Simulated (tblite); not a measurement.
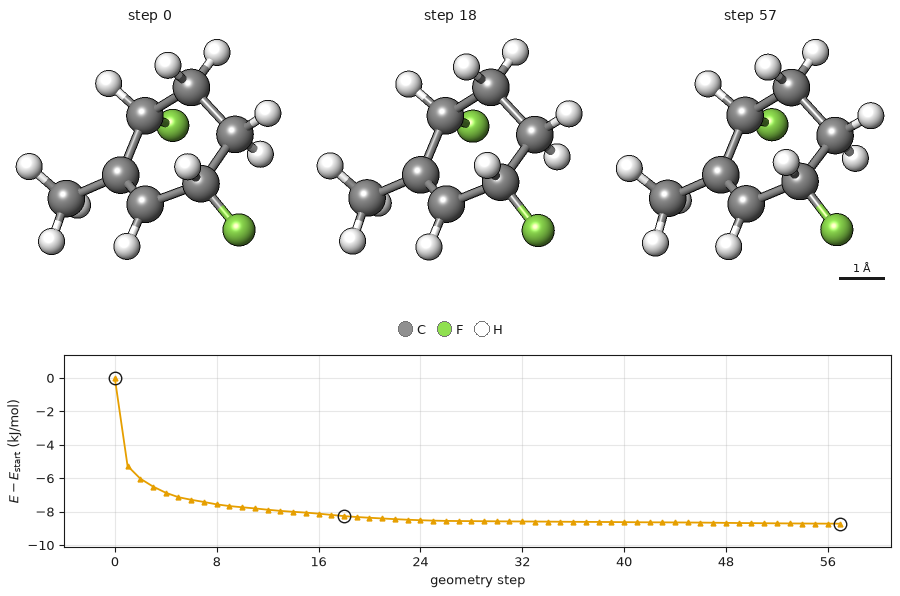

Frames of a relaxation of C7H10F2, marked on the history of the run. A ball-and-stick model, seen at a tilt.

The calculation used tblite, GFN2-xTB geometry optimisation, gas phase. 

> Describe the path.

An H atom moves most after the best rigid fit: 0.16 Å. Largest moves by element: H 0.16 Å, F 0.15 Å, C 0.06 Å. Near-neighbour distances that change, for instance: C–F 1.345 → 1.385 Å, C–F 1.372 → 1.392 Å, C–C 1.538 → 1.523 Å, C–H 1.105 → 1.091 Å. Bond angles that change, for instance: F–C–H 107.6° → 105.0°, F–C–H 107.2° → 104.8°, C–C–C 110.8° → 108.5°. The energy falls by 8.71 kJ/mol in 57 geometry steps. Cost: 0.31 s on 1 thread of Arm Neoverse V2, with other jobs on the host. From step 0 to 18: an H atom moves most (0.10 Å), energy −8.26 kJ/mol. From step 18 to 57: an H atom moves most (0.10 Å), energy −0.45 kJ/mol.

```json
{"step": "0", "E − E(0), kJ/mol": "0.00"}
{"step": "1", "E − E(0), kJ/mol": "-5.26"}
{"step": "2", "E − E(0), kJ/mol": "-6.02"}
{"step": "3", "E − E(0), kJ/mol": "-6.49"}
{"step": "4", "E − E(0), kJ/mol": "-6.86"}
{"step": "5", "E − E(0), kJ/mol": "-7.13"}
{"step": "6", "E − E(0), kJ/mol": "-7.28"}
{"step": "7", "E − E(0), kJ/mol": "-7.41"}
{"step": "8", "E − E(0), kJ/mol": "-7.56"}
{"step": "9", "E − E(0), kJ/mol": "-7.66"}
{"step": "10", "E − E(0), kJ/mol": "-7.73"}
{"step": "12", "E − E(0), kJ/mol": "-7.88"}
{"step": "15", "E − E(0), kJ/mol": "-8.05"}
{"step": "17", "E − E(0), kJ/mol": "-8.19"}
{"step": "20", "E − E(0), kJ/mol": "-8.36"}
{"step": "22", "E − E(0), kJ/mol": "-8.44"}
{"step": "25", "E − E(0), kJ/mol": "-8.53"}
{"step": "27", "E − E(0), kJ/mol": "-8.55"}
{"step": "30", "E − E(0), kJ/mol": "-8.57"}
{"step": "32", "E − E(0), kJ/mol": "-8.58"}
{"step": "35", "E − E(0), kJ/mol": "-8.60"}
{"step": "37", "E − E(0), kJ/mol": "-8.60"}
{"step": "40", "E − E(0), kJ/mol": "-8.62"}
{"step": "42", "E − E(0), kJ/mol": "-8.63"}
{"step": "45", "E − E(0), kJ/mol": "-8.64"}
{"step": "47", "E − E(0), kJ/mol": "-8.65"}
{"step": "50", "E − E(0), kJ/mol": "-8.68"}
{"step": "52", "E − E(0), kJ/mol": "-8.69"}
{"step": "55", "E − E(0), kJ/mol": "-8.71"}
{"step": "57", "E − E(0), kJ/mol": "-8.71"}
```
